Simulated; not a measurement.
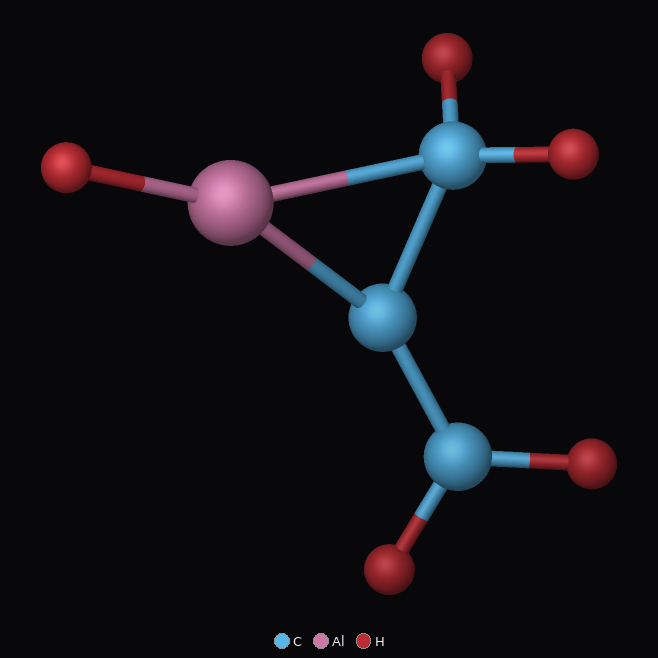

Rendered structure (ball-and-stick style).

The computed structure is the end point of a PBE-D4/def2-SVP optimisation. No frequency run is at hand to confirm it as a minimum.

Description:

It has 9 atoms: 3 carbon, 5 hydrogen and 1 aluminium (C₃H₅Al). This geometry has C1 symmetry. Coordination, clear cases only: 1 C trigonal planar.

Time and hardware: a run of the calculation behind this (9 atoms in its input) took 16 s of wall time on 2 threads of Intel Xeon Platinum 8488C. The host was shared, so the time is rough. The program was a development build.
